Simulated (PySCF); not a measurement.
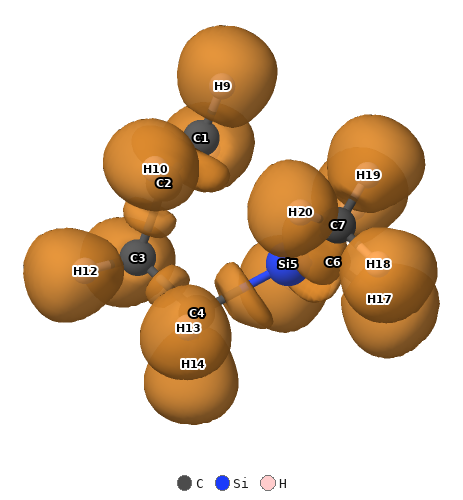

C$_{6}$H$_{13}$Si (SMILES C=CCC[Si+](C)C) (charge +1). Isosurface of the electron localisation function at 0.8 (orange), seen from one side. Only the valence region is drawn (cores and ρ < 0.01 e/Å³ removed).

Geometry: GFN2-xTB, NEB image 0 of 0 to 8.

Theory: PySCF, PBE0/pcSseg-1, SCF density, gas phase, non-relativistic.

```yaml
atoms:
  - { symbol: C, position_ang: [1.6444, -0.5789, 0.9896] }
  - { symbol: C, position_ang: [1.6781, 0.5438, 0.2784] }
  - { symbol: C, position_ang: [1.4965, 0.5823, -1.2072] }
  - { symbol: C, position_ang: [0.0021, 0.8852, -1.4581] }
  - { symbol: Si, position_ang: [-0.9357, -0.0250, -0.0763] }
  - { symbol: C, position_ang: [-1.3088, -1.8638, -0.2776] }
  - { symbol: C, position_ang: [-1.6213, 0.9331, 1.3962] }
  - { symbol: H, position_ang: [1.6402, -1.5489, 0.5207] }
  - { symbol: H, position_ang: [1.7248, -0.5722, 2.0626] }
  - { symbol: H, position_ang: [1.7662, 1.5008, 0.7741] }
  - { symbol: H, position_ang: [1.7612, -0.3815, -1.6417] }
  - { symbol: H, position_ang: [2.1212, 1.3479, -1.6640] }
  - { symbol: H, position_ang: [-0.1695, 1.9632, -1.3964] }
  - { symbol: H, position_ang: [-0.2893, 0.5821, -2.4650] }
  - { symbol: H, position_ang: [-0.7296, -2.3156, -1.0835] }
  - { symbol: H, position_ang: [-1.1000, -2.4220, 0.6347] }
  - { symbol: H, position_ang: [-2.3612, -2.0227, -0.5101] }
  - { symbol: H, position_ang: [-2.6615, 1.2080, 1.2282] }
  - { symbol: H, position_ang: [-1.5931, 0.3401, 2.3097] }
  - { symbol: H, position_ang: [-1.0699, 1.8547, 1.5826] }
```

> Describe the localisation domains.

The surface consists of three regions between bonded C–C atoms (shared pairs), three regions between bonded C–Si atoms (shared pairs) and 13 regions around hydrogen nuclei.

Values along some short contacts:
C–C (1.33 Å): the ELF peaks at about 0.95 between the atoms; a short, multiple covalent bond. C–Si (1.89 Å): the ELF peaks at about 0.95 between the atoms, as expected for a shared electron pair.

Time and hardware: the PBE0/pcSseg-1 NMR shielding run behind this (20 atoms in its input) needed 31 s (wall time) on one thread of Intel Xeon Platinum 8488C, with a peak memory of 0.87 GiB. The host was shared with other jobs, which can slow a run.
